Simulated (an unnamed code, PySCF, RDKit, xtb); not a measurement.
# BSiHClO+: a search for the lowest isomer, part 2 of 2

Given the formula BSiHClO+ (charge +1) and nothing else, which arrangement of the atoms is the most stable in the gas at 298.15 K, and what are its properties?

xtb, the unnamed code and PySCF; isolated molecules. The steps go on from the part before.

## Step 12: Free energies and the winner

Energies in kcal/mol from c107a; G adds the thermal terms to the CCSD(T)/def2-TZVPP energy. The columns left of the relaxed level are at the tight-binding geometries.

```csv
label,SMILES,spin,GFN2-xTB,HF/STO-3G,r2SCAN-D4/def2-SVP,PBE0-D3(BJ)/def2-SVP,HF/def2-TZVPP,MP2/def2-TZVPP,CCSD(T)/def2-TZVPP,G,share at equilibrium,T1
c107a,[Si]=[O+]BCl,singlet,0.0,0.0,0.0,0.0,0.0,0.0,0.0,0.0,100.0 %,0.017
c666b,[BH+]O[Si]Cl,singlet,3.5,8.3,6.1,5.7,6.9,7.5,7.5,6.0,< 0.1 %,0.017
c328b,[SiH]O[B+]Cl,singlet,14.3,33.5,21.5,21.3,24.5,26.0,24.7,22.9,< 0.1 %,0.015
```

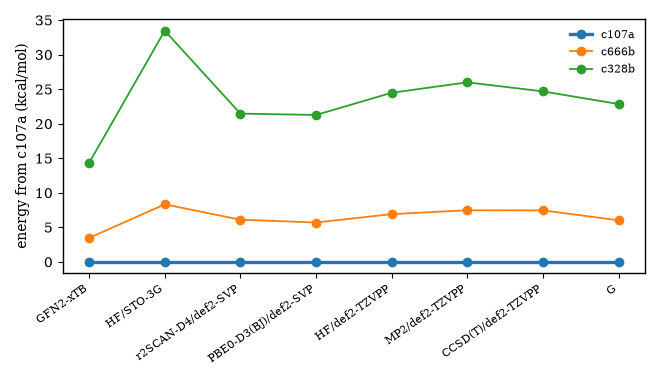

The finalists at each level, measured from c107a.

Lowest found: c107a, `[Si]=[O+]BCl`, a singlet of point group Cs. Bond lengths: B1–Cl2 1.703 Å, B1–O3 1.423 Å, O3–Si4 1.573 Å, B1–H5 1.195 Å. Angles: Cl2–B1–O3 117.4°, B1–O3–Si4 179.6°, Cl2–B1–H5 125.7°, O3–B1–H5 116.9°.

```xyz
5

B     0.2772   -0.4891    1.2083
Cl    0.5658    0.5798    2.5029
O    -1.0267   -1.0486    1.1003
Si   -2.4650   -1.6732    0.9711
H     1.0755   -0.8120    0.3797
```

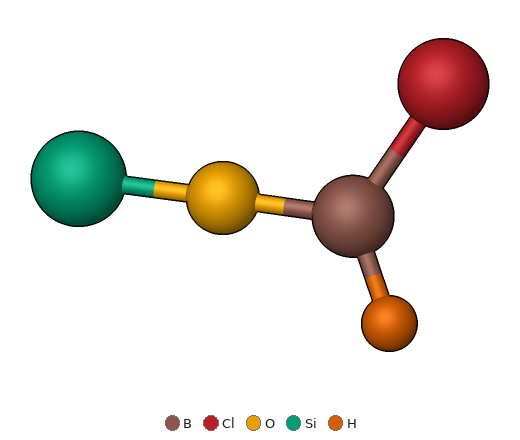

The lowest structure found, seen from a chosen angle (boron brown, chlorine red, oxygen amber, silicon teal, hydrogen orange).

## Step 13: Density, orbitals and dipole (PBE0/def2-TZVPD)

File input.yaml:

```yaml
crystal:
  periodic: [false, false, false]
  atoms:
    - {symbol: B, position_ang: [0.277175, -0.489067, 1.208339]}
    - {symbol: Cl, position_ang: [0.565756, 0.579820, 2.502907]}
    - {symbol: O, position_ang: [-1.026673, -1.048557, 1.100270]}
    - {symbol: Si, position_ang: [-2.465008, -1.673179, 0.971051]}
    - {symbol: H, position_ang: [1.075489, -0.812043, 0.379687]}
basis:
  gaussian:
    orbitals: def2-TZVPD
total_charge: 1
magnetization:
  spin_polarized: false
hamiltonian:
  xc: pbe0
output:
  forces: true
  orbitals: {seedname: orbitals}
```

Launch:

```console
$ dft run input.yaml --threads 1 --pin off --max-ram 2610MiB --events-out events.jsonl --progress --plain --runs-dir runs
```

Log, shortened:

```text
Warning: RAYON_NUM_THREADS=1 ignored (pool sized by the plan → 1); use --threads N
Functional definition: PBE0
  name "PBE0"
[...]
1004 factors; their error is unknown
[...]
mean field -23125.25481764 eV, -849.8374396875 hartree, gradient 2.0e-5 eV, S^2 0.000000; 0 other end points of the search recorded, 0 dependent functions left out
[...]
reference -23125.25485750 eV, -849.8374411523 hartree; 22, 22 occupied and 153, 153 virtual orbitals, 1004 factors
[...]
Atom 0 at     0.277175    -0.489067     1.208339 Å, force     0.070306    -0.056700    -0.110916 eV/Å
Atom 1 at     0.565756     0.579820     2.502907 Å, force     0.003976    -0.069431    -0.095328 eV/Å
Atom 2 at    -1.026673    -1.048557     1.100270 Å, force    -0.858141    -0.387982    -0.097721 eV/Å
Atom 3 at    -2.465008    -1.673179     0.971051 Å, force     0.988127     0.428179     0.087525 eV/Å
Atom 4 at     1.075489    -0.812043     0.379687 Å, force    -0.204269     0.085935     0.216441 eV/Å
Dipole moment:    -1.138346    -0.802975    -0.517222 e Å
```

Wall time 3.6 s (1 thread of Intel Xeon 6975P-C (Granite Rapids), shared host).

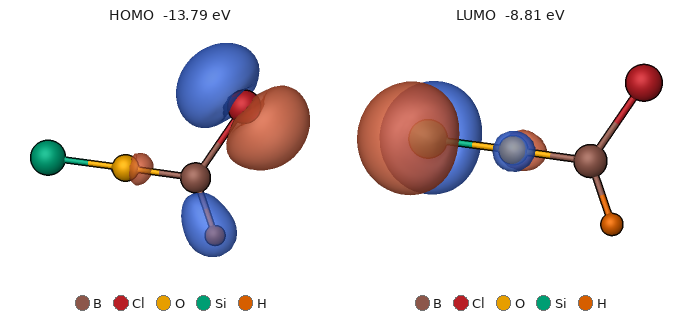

Frontier orbitals of this run, surfaces at ±0.2 Å^-3/2.

## Step 14: Frequencies after a tight-binding relaxation (GFN2-xTB)

File start.xyz:

```xyz
5
c107a
B      0.277175    -0.489067     1.208339
Cl     0.565756     0.579820     2.502907
O     -1.026673    -1.048557     1.100270
Si    -2.465008    -1.673179     0.971051
H      1.075489    -0.812043     0.379687
```

Launch:

```console
$ xtb start.xyz --gfn 2 --ohess tight --chrg 1
```

Log, shortened:

```text
[...]
         ::                     SUMMARY                     ::
         :::::::::::::::::::::::::::::::::::::::::::::::::::::
         :: total energy             -11.740437985374 Eh    ::
         :: gradient norm              0.000199566682 Eh/a0 ::
         :: HOMO-LUMO gap              1.891844266621 eV    ::
         ::.................................................::
         :: SCC energy               -11.800909707174 Eh    ::
         :: -> isotropic ES            0.137923292872 Eh    ::
         :: -> anisotropic ES         -0.002446415499 Eh    ::
         :: -> anisotropic XC         -0.006066371683 Eh    ::
         :: -> dispersion             -0.002783634088 Eh    ::
         :: repulsion energy           0.060471721800 Eh    ::
         :: add. restraining           0.000000000000 Eh    ::
         :: total charge               1.000000000000 e     ::
         :::::::::::::::::::::::::::::::::::::::::::::::::::::
[...]
          | TOTAL ENERGY              -11.740437985375 Eh   |
          | TOTAL ENTHALPY            -11.716798694393 Eh   |
          | TOTAL FREE ENERGY         -11.751143329373 Eh   |
          | GRADIENT NORM               0.000199380434 Eh/α |
[...]
```

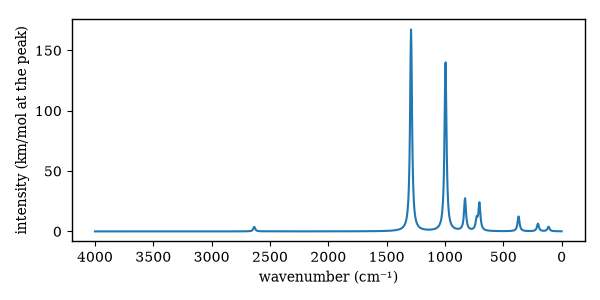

Harmonic infrared spectrum, unscaled, lines broadened by 10 cm⁻¹.

## Step 15: Electronic excitations (TD-CAM-B3LYP/def2-SVPD)

An in-house driver calls PySCF's response routines at TD-CAM-B3LYP/def2-SVPD; it has no typed input.

Log:

```text
coarse grid: 6040 points
cycle   1  E = -849.6282451709  dE =  6.848e-01  |g| = 6.566e-01  |ddm| = 2.615e+00
cycle   2  E = -849.5395030534  dE =  8.874e-02  |g| = 1.012e+00  |ddm| = 1.671e+00
cycle   3  E = -849.7324886499  dE = -1.930e-01  |g| = 1.109e-01  |ddm| = 7.197e-01
cycle   4  E = -849.7352689307  dE = -2.780e-03  |g| = 3.875e-02  |ddm| = 2.039e-01
cycle   5  E = -849.7356948566  dE = -4.259e-04  |g| = 4.556e-03  |ddm| = 6.276e-02
cycle   6  E = -849.7357012912  dE = -6.435e-06  |g| = 8.079e-04  |ddm| = 9.432e-03
final grid: 51464 points
cycle   7  E = -849.8403758467  dE = -9.975e-06  |g| = 9.552e-04  |ddm| = 2.086e-02
cycle   8  E = -849.8403760789  dE = -2.322e-07  |g| = 4.761e-04  |ddm| = 2.308e-03
cycle   9  E = -849.8403761292  dE = -5.030e-08  |g| = 1.617e-04  |ddm| = 8.348e-04
cycle  10  E = -849.8403761336  dE = -4.380e-09  |g| = 1.051e-04  |ddm| = 2.184e-04
cycle  11  E = -849.8403761357  dE = -2.093e-09  |g| = 2.021e-05  |ddm| = 8.285e-05
cycle  12  E = -849.8403761358  dE = -1.097e-10  |g| = 5.929e-06  |ddm| = 3.540e-05
converged SCF energy = -849.8403761358

Static polarisability (au): isotropic 48.877, principal 37.946 44.830 63.856

Singlet excitations
state   eV       nm        f      main configurations
  1   4.7993    258.3   0.00424   H->L 0.92
  2   5.2260    237.2   0.00137   H->L+1 0.99
  3   5.7342    216.2   0.04064   H-1->L 0.92
  4   5.8059    213.5   0.00025   H-2->L 0.88
  5   5.9103    209.8   0.00000   H-1->L+1 0.94
  6   6.5926    188.1   0.11635   H-2->L+1 0.84
  7   6.6261    187.1   0.00262   H->L+2 0.88
  8   7.1664    173.0   0.18473   H-3->L 0.94

Triplet excitations (Tamm-Dancoff, eV): 4.2904 4.5122 4.8935
```

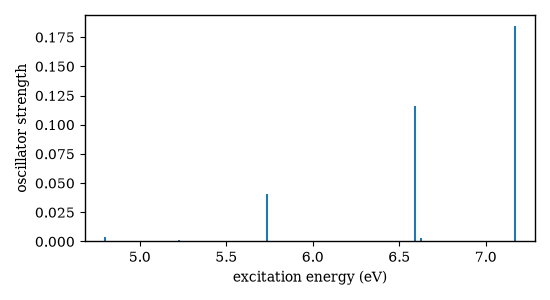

Vertical excitations as sticks.

The roots found:

```csv
excited state,energy (eV),strength
1,4.799,0.0042
2,5.226,0.0014
3,5.734,0.0406
4,5.806,0.0003
5,5.910,0.0000
6,6.593,0.1163
7,6.626,0.0026
8,7.166,0.1847
```

## Step 16: NMR shieldings (GIAO PBE0/pcSseg-1)

An in-house driver calls PySCF's response routines at GIAO PBE0/pcSseg-1; it has no typed input.

Log:

```text
coarse grid: 6040 points
cycle   1  E = -849.5990417500  dE =  7.093e-01  |g| = 6.661e-01  |ddm| = 2.040e+00
cycle   2  E = -849.2531208582  dE =  3.459e-01  |g| = 1.471e+00  |ddm| = 1.391e+00
cycle   3  E = -849.6915407436  dE = -4.384e-01  |g| = 1.540e-01  |ddm| = 8.407e-01
cycle   4  E = -849.6965939683  dE = -5.053e-03  |g| = 7.298e-02  |ddm| = 1.926e-01
cycle   5  E = -849.6979906080  dE = -1.397e-03  |g| = 9.409e-03  |ddm| = 7.040e-02
cycle   6  E = -849.6980046805  dE = -1.407e-05  |g| = 1.299e-03  |ddm| = 8.935e-03
cycle   7  E = -849.6980050948  dE = -4.142e-07  |g| = 2.973e-04  |ddm| = 1.323e-03
final grid: 51464 points
cycle   8  E = -849.7280325940  dE = -1.104e-05  |g| = 7.350e-03  |ddm| = 1.085e-02
cycle   9  E = -849.7280114813  dE =  2.111e-05  |g| = 1.294e-02  |ddm| = 9.198e-03
cycle  10  E = -849.7280409513  dE = -2.947e-05  |g| = 1.098e-03  |ddm| = 6.499e-03
cycle  11  E = -849.7280412067  dE = -2.555e-07  |g| = 2.544e-04  |ddm| = 9.044e-04
cycle  12  E = -849.7280412238  dE = -1.709e-08  |g| = 4.164e-05  |ddm| = 2.411e-04
cycle  13  E = -849.7280412242  dE = -3.988e-10  |g| = 1.368e-05  |ddm| = 5.952e-05
converged SCF energy = -849.7280412242

GIAO shielding tensors (ppm)
atom      isotropic    diamagn.    paramagn.     s11        s22        s33       span
  0 B       56.079     195.159    -139.080    -13.159     88.032     93.363    106.521
  1 Cl     603.859    1146.584    -542.724    184.629    790.632    836.317    651.688
  2 O       21.110     391.305    -370.195   -175.874   -123.305    362.508    538.382
  3 Si     414.977     873.533    -458.556    198.366    254.135    792.430    594.065
  4 H       25.594      27.319      -1.726     22.592     24.725     29.464      6.872
```

Isotropic shieldings, averaged over atoms that the bond graph makes equivalent (absolute, not shifts):

```csv
atoms,shielding (ppm)
B1,56.1
Cl2,603.9
O3,21.1
Si4,415.0
H5,25.59
```

## Step 17: One electron fewer at the same geometry (PBE0/def2-TZVPD)

File input.yaml:

```yaml
crystal:
  periodic: [false, false, false]
  atoms:
    - symbol: B
      position_ang: [0.277175, -0.489067, 1.208339]
    - symbol: Cl
      position_ang: [0.565756, 0.579820, 2.502907]
    - symbol: O
      position_ang: [-1.026673, -1.048557, 1.100270]
    - symbol: Si
      position_ang: [-2.465008, -1.673179, 0.971051]
    - symbol: H
      position_ang: [1.075489, -0.812043, 0.379687]
basis:
  gaussian:
    orbitals: def2-TZVPD
magnetization:
  spin_polarized: true
  initial_magnetization: 1
total_charge: 2
hamiltonian:
  xc: pbe0
```

Launch:

```console
$ dft run input.yaml --threads 1 --pin off --max-ram 2610MiB --events-out events.jsonl --progress --plain --runs-dir runs
```

Log, shortened:

```text
Warning: RAYON_NUM_THREADS=1 ignored (pool sized by the plan → 1); use --threads N
[... 2 set-up lines as earlier in the session ...]
[...]
1004 factors; their error is unknown
[...]
mean field -23108.97113924 eV, -849.2390255440 hartree, gradient 3.0e-5 eV, S^2 0.755381; 2 other end points of the search recorded, 0 dependent functions left out
reference -23108.97117111 eV, -849.2390267151 hartree; 22, 21 occupied and 153, 154 virtual orbitals, 1004 factors
Total energy: -23108.97117111 eV, -849.2390267151 hartree
```

Wall time 7.5 s (1 thread of Intel Xeon 6975P-C (Granite Rapids), shared host).

Difference from the parent: 16.28 eV.

## Step 18: One electron more at the same geometry (PBE0/def2-TZVPD)

File input.yaml:

```yaml
crystal:
  periodic: [false, false, false]
  atoms:
    - {symbol: B, position_ang: [0.277175, -0.489067, 1.208339]}
    - {symbol: Cl, position_ang: [0.565756, 0.579820, 2.502907]}
    - {symbol: O, position_ang: [-1.026673, -1.048557, 1.100270]}
    - {symbol: Si, position_ang: [-2.465008, -1.673179, 0.971051]}
    - {symbol: H, position_ang: [1.075489, -0.812043, 0.379687]}
basis:
  gaussian: {orbitals: def2-TZVPD}
magnetization: {spin_polarized: true, initial_magnetization: 1}
hamiltonian: {xc: {name: PBE0}}
scf: {lower_state_search: off}
```

Launch:

```console
$ dft run input.yaml --threads 1 --pin off --max-ram 2610MiB --events-out events.jsonl --progress --plain --runs-dir runs
```

Log, shortened:

```text
Warning: RAYON_NUM_THREADS=1 ignored (pool sized by the plan → 1); use --threads N
[... 2 set-up lines as earlier in the session ...]
[...]
1004 factors; their error is unknown
[...]
mean field -23132.00060967 eV, -850.0853429723 hartree, gradient 8.7e-6 eV, S^2 0.758290; 0 other end points of the search recorded, 0 dependent functions left out
reference -23132.00065030 eV, -850.0853444653 hartree; 23, 22 occupied and 152, 153 virtual orbitals, 1004 factors
Total energy: -23132.00065030 eV, -850.0853444653 hartree
Checks for a lower state left out: stability, starts, cluster_reference, orbital_swaps, neighbouring_geometries, increment
```

Run time: 3.6 s. Hardware: 1 thread of Intel Xeon 6975P-C (Granite Rapids), shared host.

Parent less the species with the added electron: 6.75 eV.

## Step 19: The triplet at the same geometry (PBE0/def2-TZVPD)

Edit input.yaml of step 18 so:

```diff
@@ -9,5 +9,9 @@
 basis:
-  gaussian: {orbitals: def2-TZVPD}
-magnetization: {spin_polarized: true, initial_magnetization: 1}
-hamiltonian: {xc: {name: PBE0}}
-scf: {lower_state_search: off}
+  gaussian:
+    orbitals: def2-TZVPD
+total_charge: 1
+magnetization:
+  spin_polarized: true
+  initial_magnetization: 2
+hamiltonian:
+  xc: pbe0
```

Launch:

```console
$ dft run input.yaml --threads 1 --pin off --max-ram 2610MiB --events-out events.jsonl --progress --plain --runs-dir runs
```

Log, shortened:

```text
Warning: RAYON_NUM_THREADS=1 ignored (pool sized by the plan → 1); use --threads N
[... 2 set-up lines as earlier in the session ...]
[...]
1004 factors; their error is unknown
[...]
mean field -23121.17329149 eV, -849.6874463681 hartree, gradient 9.0e-6 eV, S^2 2.005795; 4 other end points of the search recorded, 0 dependent functions left out
reference -23121.17332984 eV, -849.6874477775 hartree; 23, 21 occupied and 152, 154 virtual orbitals, 1004 factors
Total energy: -23121.17332984 eV, -849.6874477775 hartree
```

It took 14 s on 1 thread of Intel Xeon 6975P-C (Granite Rapids), shared host; peak memory 0.62 GiB.

It lies 4.08 eV above the singlet.

## Step 20: Stability of the closed-shell solution (PBE0/def2-SVP)

File run.py:

```python
from pyscf import gto, dft

mol = gto.M(
    atom=[
    ('B', (0.277175, -0.489067, 1.208339)),
    ('Cl', (0.565756, 0.579820, 2.502907)),
    ('O', (-1.026673, -1.048557, 1.100270)),
    ('Si', (-2.465008, -1.673179, 0.971051)),
    ('H', (1.075489, -0.812043, 0.379687)),
],
    basis='def2-svp',
    max_memory=1860,
    charge=1,
    verbose=3,
    spin=0,
)

calc0 = dft.RKS(mol, xc='pbe0')
calc0 = calc0.density_fit(auxbasis='def2-universal-jkfit')
calc0.grids.level = 3
calc0.max_cycle = 100
calc0.kernel()
if not calc0.converged:
    calc0 = calc0.newton().run(calc0.mo_coeff, calc0.mo_occ)

e_tot = calc0.e_tot
print(f'total energy: {e_tot:.8f} hartree')
mo_i, mo_e, stable_i, stable_e = calc0.stability(internal=True, external=True, return_status=True)
print('stable: internal', stable_i, 'external', stable_e)
```

Launch:

```console
$ OMP_NUM_THREADS=1 python run.py
```

Log:

```text
converged SCF energy = -849.459211938943
total energy: -849.45921194 hartree
<class 'pyscf.df.df_jk.DFRKS'> wavefunction is stable in the internal stability analysis
<class 'pyscf.df.df_jk.DFRKS'> wavefunction is stable in the real -> complex stability analysis
<class 'pyscf.df.df_jk.DFRKS'> wavefunction is stable in the RHF/RKS -> UHF/UKS stability analysis
stable: internal True external True
```

## Step 21: What came out

The summary covers parts 1 to 2.

```
                                                       quantity                                                                               value
                                         lowest structure found                                                           [Si]=[O+]BCl, singlet, Cs
                                                  next finalist                                     [BH+]O[Si]Cl, singlet, 6.0 kcal/mol higher in G
                      share at equilibrium, among the finalists                                                                             100.0 %
                                                         funnel  43 starts, 19 minima at GFN2-xTB, 9 screening runs, 2 rescued, 3 relaxed, 3 ranked
harmonic wavenumbers, lowest and highest (PBE0-D3(BJ)/def2-SVP)                                                                   114 and 2754 cm⁻¹
                            rotational constants, same geometry                                                       0.9416, 0.06165, 0.05786 cm⁻¹
                                  HOMO energy (PBE0/def2-TZVPD)                                                                           -13.79 eV
                                  LUMO energy (PBE0/def2-TZVPD)                                                                            -8.81 eV
                                HOMO–LUMO gap (PBE0/def2-TZVPD)                                                                             4.98 eV
                     lowest excitation (TD-CAM-B3LYP/def2-SVPD)                                                                 4.80 eV (f = 0.004)
                   strongest of the states computed, same level                                                                 7.17 eV (f = 0.185)
            lowest triplet excitation, same level, Tamm-Dancoff                                                                             4.29 eV
                                     vertical ionisation energy                                                                            16.28 eV
                 vertical recombination energy (electron added)                                                                             6.75 eV
                                  vertical triplet less singlet                                                                            +4.08 eV
```

**Reading.** `[Si]=[O+]BCl` comes out lowest. Among the finalists first place is clear (6.0 kcal/mol); structures outside the list aren't covered. GFN2-xTB, HF/STO-3G, r2SCAN-D4/def2-SVP, PBE0-D3(BJ)/def2-SVP, HF/def2-TZVPP and MP2/def2-TZVPP already put its bonding pattern lowest among the structures in one piece. The search is not exhaustive (a finite list of starts, one conformer a finalist), so a lower isomer can't be ruled out.
